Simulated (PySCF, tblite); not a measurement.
# C2H12O2SeSi3: geometry, infrared bands and NMR shifts

Wanted: the infrared bands and NMR shifts of C2H12O2SeSi3 (`O[SiH2]O[C@H](C[SiH3])[Se][SiH3]`), by calculation.

Computed with tblite 0.8.0 and PySCF 2.14.0, with density-fitted response routines of our own, on a single molecule in the gas phase. Atoms are numbered from 0 throughout.

## (1) The molecule as given

20 atoms, charge 0, multiplicity 1; geometry from: force field or distance geometry start.

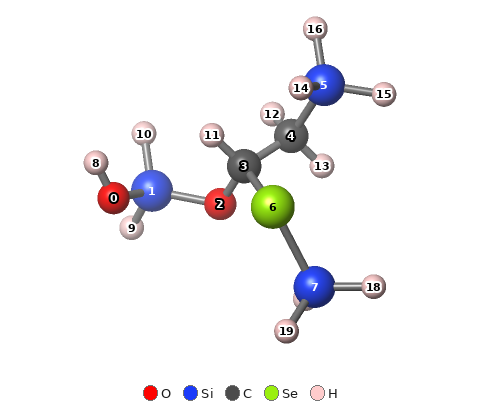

As it starts; oxygen red, silicon blue, carbon dark grey, selenium green, hydrogen pink, atoms numbered.

## (2) Geometry optimisation with GFN2-xTB

What the job is given:

```
{"job": {"kind": "relax", "xc": "GFN2-xTB", "basis": "xTB"}, "charge": 0, "multiplicity": 1}
O     -1.497100    -2.880900     1.026200
Si    -1.316000    -2.368500    -0.601300
O     -0.061700    -1.204100    -0.729600
C     -0.344300    -0.022100    -0.066900
C     -0.376300     1.155100    -0.996700
Si    -0.745800     2.755000    -0.130100
Se     1.070400     0.269200     1.219800
Si     3.127100    -0.229800     0.384300
H     -2.392700    -2.646100     1.381500
H     -1.030200    -3.512100    -1.463900
H     -2.618600    -1.806800    -1.032800
H     -1.347600    -0.113500     0.446800
H     -1.194000     0.919800    -1.724400
H      0.576600     1.213800    -1.575100
H     -0.812600     2.581000     1.335000
H      0.279100     3.765700    -0.426500
H     -2.047400     3.280000    -0.591300
H      3.015800    -0.891300    -0.940600
H      3.992100     0.962800     0.328500
H      3.718100    -1.216600     1.334700
```

Run with:

```
> OMP_NUM_THREADS=1 python probes_run.py task.json out
```

The driver reads the jobs from task.json and runs them one after another.

Output:

```text
step      E/eV     max force
  0    -734.74104    2.446
  1    -735.02730    1.550
  2    -735.17567    1.079
  3    -735.21380    0.743
  4    -735.26234    0.522
  5    -735.28263    0.590
  6    -735.32776    0.392
  7    -735.34081    0.248
  8    -735.35257    0.308
  9    -735.36141    0.303
 10    -735.37088    0.286
 11    -735.37941    0.222
 12    -735.38622    0.206
 13    -735.39174    0.194
 14    -735.39835    0.239
 15    -735.40415    0.175
 16    -735.40828    0.149
 17    -735.41235    0.182
 18    -735.41732    0.293
 19    -735.42433    0.356
 20    -735.43466    0.340
 21    -735.44769    0.258
 22    -735.46025    0.229
 23    -735.46984    0.193
 24    -735.47778    0.197
 25    -735.48659    0.218
 26    -735.49629    0.354
 27    -735.50507    0.489
 28    -735.51722    0.308
 29    -735.52947    0.195
 30    -735.53605    0.269
 31    -735.54385    0.188
 32    -735.54906    0.136
 33    -735.55372    0.127
 34    -735.55769    0.145
 35    -735.56165    0.179
 36    -735.56530    0.169
 37    -735.56857    0.164
 38    -735.57156    0.103
 39    -735.57328    0.091
 40    -735.57435    0.097
 41    -735.57536    0.077
 42    -735.57623    0.068
 43    -735.57717    0.073
 44    -735.57804    0.085
 45    -735.57871    0.090
 46    -735.57912    0.061
 47    -735.57939    0.036
 48    -735.57960    0.043
 49    -735.57983    0.062
 50    -735.58016    0.073
 51    -735.58059    0.066
 52    -735.58095    0.051
 53    -735.58126    0.045
 54    -735.58152    0.056
 55    -735.58181    0.063
 56    -735.58212    0.050
 57    -735.58245    0.041
 58    -735.58275    0.036
 59    -735.58300    0.043
 60    -735.58318    0.041
 61    -735.58333    0.036
 62    -735.58348    0.031
 63    -735.58371    0.030
 64    -735.58395    0.040
 65    -735.58425    0.043
 66    -735.58446    0.037
 67    -735.58464    0.043
 68    -735.58486    0.060
 69    -735.58523    0.073
 70    -735.58575    0.072
 71    -735.58632    0.051
 72    -735.58680    0.051
 73    -735.58724    0.047
 74    -735.58778    0.069
 75    -735.58853    0.091
 76    -735.58933    0.075
 77    -735.58993    0.055
 78    -735.59037    0.052
 79    -735.59084    0.042
 80    -735.59137    0.040
 81    -735.59191    0.043
 82    -735.59233    0.041
 83    -735.59259    0.053
 84    -735.59292    0.043
 85    -735.59342    0.037
 86    -735.59421    0.035
 87    -735.59442    0.025
 88    -735.59463    0.025
 89    -735.59473    0.025
 90    -735.59494    0.028
 91    -735.59522    0.034
 92    -735.59567    0.041
 93    -735.59621    0.042
 94    -735.59670    0.039
 95    -735.59703    0.068
 96    -735.59738    0.060
 97    -735.59790    0.054
 98    -735.60030    0.070
 99    -735.60199    0.092
100    -735.60402    0.111
101    -735.60522    0.106
102    -735.60630    0.144
103    -735.60823    0.101
104    -735.61007    0.095
105    -735.61500    0.099
106    -735.61677    0.107
107    -735.61929    0.137
108    -735.62103    0.121
109    -735.62241    0.143
110    -735.62402    0.078
111    -735.62565    0.201
112    -735.62759    0.289
113    -735.63007    0.233
114    -735.63174    0.111
115    -735.63251    0.083
116    -735.63323    0.097
117    -735.63421    0.108
118    -735.63632    0.072
119    -735.63815    0.082
120    -735.63974    0.092
121    -735.64110    0.066
122    -735.64198    0.058
123    -735.64294    0.089
124    -735.64365    0.133
125    -735.64487    0.103
126    -735.64601    0.090
127    -735.64763    0.062
128    -735.64822    0.070
129    -735.64889    0.054
130    -735.64944    0.047
131    -735.64981    0.037
132    -735.65004    0.027
133    -735.65024    0.029
134    -735.65047    0.031
135    -735.65070    0.035
136    -735.65089    0.029
137    -735.65100    0.021
138    -735.65108    0.018
139    -735.65115    0.018
140    -735.65123    0.023
141    -735.65132    0.027
142    -735.65145    0.024
143    -735.65160    0.027
144    -735.65172    0.019
145    -735.65179    0.024
146    -735.65184    0.016
147    -735.65192    0.019
148    -735.65204    0.031
149    -735.65221    0.031
150    -735.65237    0.027
151    -735.65248    0.018
152    -735.65254    0.017
153    -735.65259    0.019
154    -735.65268    0.026
155    -735.65282    0.029
156    -735.65300    0.026
157    -735.65315    0.024
158    -735.65326    0.027
159    -735.65335    0.025
160    -735.65346    0.020
161    -735.65359    0.023
162    -735.65373    0.027
163    -735.65389    0.035
164    -735.65409    0.041
165    -735.65433    0.046
166    -735.65456    0.050
167    -735.65477    0.054
168    -735.65500    0.047
169    -735.65528    0.039
170    -735.65559    0.039
171    -735.65589    0.034
172    -735.65619    0.039
173    -735.65656    0.054
174    -735.65704    0.069
175    -735.65758    0.076
176    -735.65818    0.082
177    -735.65885    0.058
178    -735.65953    0.090
179    -735.65992    0.103
180    -735.66067    0.125
181    -735.66052    0.118
182    -735.66185    0.064
183    -735.66250    0.078
184    -735.66403    0.057
185    -735.66490    0.073
186    -735.66559    0.057
187    -735.66627    0.054
188    -735.66694    0.055
189    -735.66743    0.043
190    -735.66793    0.062
191    -735.66836    0.074
192    -735.66894    0.065
193    -735.66976    0.055
194    -735.66995    0.137
195    -735.67061    0.057
196    -735.67099    0.036
197    -735.67127    0.035
198    -735.67156    0.052
199    -735.67205    0.044
200    -735.67255    0.050
201    -735.67303    0.048
202    -735.67319    0.060
203    -735.67348    0.034
204    -735.67371    0.032
205    -735.67387    0.023
206    -735.67401    0.020
207    -735.67411    0.021
208    -735.67427    0.028
209    -735.67443    0.033
210    -735.67461    0.030
211    -735.67477    0.023
212    -735.67489    0.021
213    -735.67498    0.024
214    -735.67506    0.022
215    -735.67515    0.024
216    -735.67526    0.024
217    -735.67534    0.022
218    -735.67544    0.027
219    -735.67556    0.030
220    -735.67569    0.023
221    -735.67584    0.032
222    -735.67600    0.043
223    -735.67619    0.044
224    -735.67642    0.037
225    -735.67663    0.034
226    -735.67686    0.038
227    -735.67712    0.040
228    -735.67744    0.040
229    -735.67780    0.047
230    -735.67801    0.065
231    -735.67818    0.062
232    -735.67867    0.036
233    -735.67893    0.031
234    -735.67961    0.037
235    -735.67990    0.047
236    -735.68023    0.040
237    -735.68047    0.061
238    -735.68061    0.047
239    -735.68077    0.037
240    -735.68098    0.028
241    -735.68115    0.021
242    -735.68135    0.028
243    -735.68145    0.040
244    -735.68164    0.039
245    -735.68178    0.029
246    -735.68194    0.031
247    -735.68208    0.035
248    -735.68221    0.032
249    -735.68238    0.026
250    -735.68258    0.029
251    -735.68275    0.022
252    -735.68289    0.029
253    -735.68305    0.033
254    -735.68322    0.033
255    -735.68340    0.031
256    -735.68356    0.033
257    -735.68373    0.034
258    -735.68392    0.028
259    -735.68416    0.047
260    -735.68447    0.038
261    -735.68482    0.045
262    -735.68517    0.046
263    -735.68544    0.037
264    -735.68577    0.049
265    -735.68604    0.044
266    -735.68638    0.031
267    -735.68653    0.023
268    -735.68672    0.028
269    -735.68681    0.022
270    -735.68694    0.025
271    -735.68704    0.024
272    -735.68712    0.018
273    -735.68718    0.019
274    -735.68724    0.016
275    -735.68731    0.022
276    -735.68739    0.026
277    -735.68746    0.026
278    -735.68754    0.024
279    -735.68761    0.020
280    -735.68770    0.023
281    -735.68781    0.025
282    -735.68797    0.035
283    -735.68819    0.043
284    -735.68850    0.049
285    -735.68890    0.055
286    -735.68939    0.058
287    -735.68986    0.050
288    -735.69022    0.048
289    -735.69034    0.067
290    -735.69066    0.056
291    -735.69087    0.036
292    -735.69111    0.038
293    -735.69121    0.036
294    -735.69132    0.022
295    -735.69144    0.025
296    -735.69149    0.017
297    -735.69153    0.014
298    -735.69156    0.014
299    -735.69159    0.010
300    -735.69161    0.008
```

Wall time 5.7 s (1 thread of Arm Neoverse N1, shared host); peak memory 0.18 GiB.

Step by step: (not every step is listed)

| step | energy from step 0 (eV) | largest force (eV/Å) |
| --- | --- | --- |
| 0 | 0.0000 | 2.4458 |
| 1 | -0.2863 | 1.5497 |
| 2 | -0.4346 | 1.0790 |
| 3 | -0.4728 | 0.7430 |
| 4 | -0.5213 | 0.5218 |
| 5 | -0.5416 | 0.5899 |
| 6 | -0.5867 | 0.3919 |
| 7 | -0.5998 | 0.2476 |
| 8 | -0.6115 | 0.3083 |
| 36 | -0.8243 | 0.1694 |
| 64 | -0.8429 | 0.0397 |
| 92 | -0.8546 | 0.0414 |
| 120 | -0.8987 | 0.0920 |
| 148 | -0.9110 | 0.0312 |
| 176 | -0.9171 | 0.0817 |
| 204 | -0.9327 | 0.0318 |
| 232 | -0.9376 | 0.0355 |
| 260 | -0.9434 | 0.0380 |
| 288 | -0.9492 | 0.0476 |
| 295 | -0.9504 | 0.0246 |
| 296 | -0.9505 | 0.0171 |
| 297 | -0.9505 | 0.0142 |
| 298 | -0.9505 | 0.0136 |
| 299 | -0.9506 | 0.0100 |
| 300 | -0.9506 | 0.0083 |

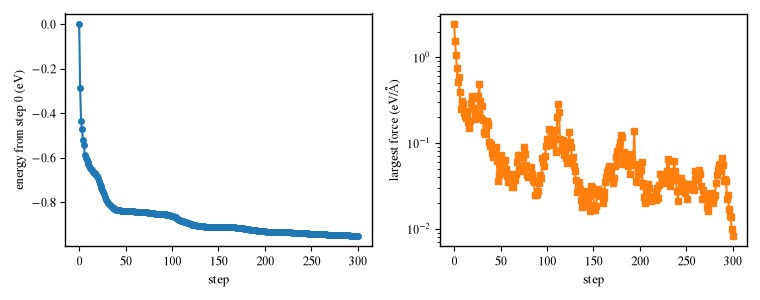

Energy and largest force along the relaxation.

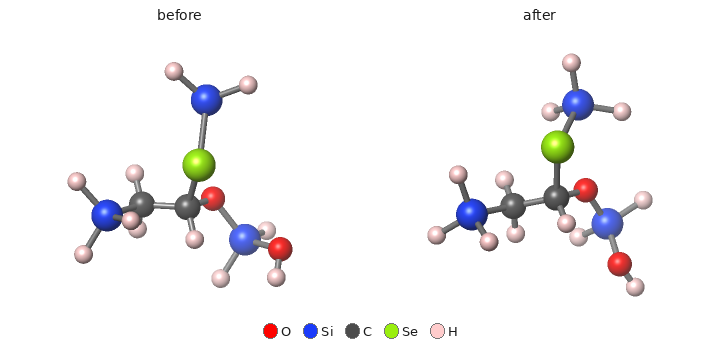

The geometry before (left) and after (right).

Close pairs (by a distance rule), those that changed most:

| bond | before (Å) | after (Å) | change (Å) |
| --- | --- | --- | --- |
| Si1–O2 | 1.716 | 1.619 | -0.097 |
| O0–Si1 | 1.716 | 1.625 | -0.091 |
| C3–Se6 | 1.934 | 1.982 | +0.048 |
| C4–Si5 | 1.857 | 1.904 | +0.047 |
| O0–H8 | 0.992 | 0.952 | -0.040 |
| C3–H11 | 1.131 | 1.096 | -0.034 |
| Si7–H19 | 1.492 | 1.461 | -0.031 |
| Si7–H17 | 1.485 | 1.457 | -0.028 |

The next job starts from the end point, and lists it.

## (3) Vibrational analysis with GFN2-xTB

What the job is given:

```
{"job": {"kind": "ir", "xc": "GFN2-xTB", "basis": "xTB"}, "charge": 0, "multiplicity": 1}
O     -2.166062    -2.254283     0.421475
Si    -0.939388    -2.219183    -0.643255
O      0.123006    -1.123379    -0.101792
C     -0.137917     0.135165     0.423883
C     -0.520618     1.140544    -0.637975
Si    -0.831408     2.889291     0.046641
Se     1.522147     0.649997     1.376481
Si     2.853461    -0.596790     0.010223
H     -2.875997    -2.884765     0.355704
H     -0.124796    -3.421294    -0.638251
H     -1.466088    -1.844361    -1.955929
H     -0.918070     0.069693     1.191578
H     -1.421217     0.760607    -1.128491
H      0.264280     1.160070    -1.397361
H     -1.626909     2.787197     1.271117
H      0.429765     3.581576     0.296821
H     -1.594464     3.604501    -0.980661
H      2.713106    -2.014598     0.313820
H      2.517820    -0.295255    -1.378824
H      4.194202    -0.114054     0.332366
```

Output:

```text
mode    cm-1     km/mol
  1      22.2      0.14
  2      29.2      1.06
  3      38.3      0.66
  4      64.6      1.91
  5      88.2      3.26
  6     111.1      4.31
  7     130.3      3.26
  8     138.1      0.14
  9     185.4      0.49
 10     234.6      8.68
 11     273.4     90.54
 12     291.5     17.26
 13     326.9      2.42
 14     373.8     33.63
 15     398.7      4.58
 16     514.8     37.03
 17     517.8     33.01
 18     536.9     23.86
 19     553.1     12.37
 20     573.0    132.78
 21     591.2     43.92
 22     619.2     23.39
 23     742.2    270.35
 24     743.8    369.49
 25     758.5    127.32
 26     761.0     81.09
 27     764.3     70.61
 28     773.7     88.09
 29     776.0    301.52
 30     785.6    153.51
 31     794.8    166.43
 32     800.5    446.04
 33     820.5    192.97
 34     836.7    205.20
 35     908.3    270.67
 36    1050.7     89.55
 37    1095.9     49.12
 38    1114.2    351.62
 39    1229.9     27.09
 40    1234.8     39.88
 41    1314.6     18.55
 42    1470.5      1.00
 43    2247.0     58.27
 44    2250.9    545.37
 45    2265.7    169.64
 46    2274.9    332.74
 47    2280.1    222.00
 48    2297.1    218.81
 49    2311.2    225.80
 50    2356.4    220.17
 51    2894.4     32.04
 52    2939.1     59.14
 53    2967.3     22.17
 54    3700.9     30.50
```

Run time: 2 s. Hardware: 1 thread of Arm Neoverse N1, shared host; peak memory 0.18 GiB.

The strongest bands and the atoms that carry them (share of the mass-weighted mode):

| cm⁻¹ | km/mol | atoms |
| --- | --- | --- |
| 742 | 270.4 | H8 41 %, H10 27 %, H9 21 % |
| 744 | 369.5 | H18 38 %, H17 34 %, H19 13 % |
| 776 | 301.5 | H17 19 %, H18 16 %, H10 10 % |
| 800 | 446.0 | H10 15 %, H9 12 %, H12 11 %, H16 11 % |
| 908 | 270.7 | O0 42 %, Si1 40 % |
| 1114 | 351.6 | O2 44 %, C3 40 % |
| 2251 | 545.4 | H16 81 %, H10 15 % |
| 2275 | 332.7 | H18 93 % |

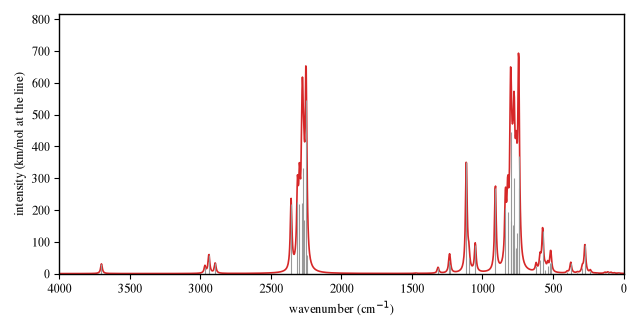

The infrared spectrum from these modes, unscaled. Lines are broadened to a width of 14 cm⁻¹ (Lorentzian).

(Part 1 of 2 ends here.)
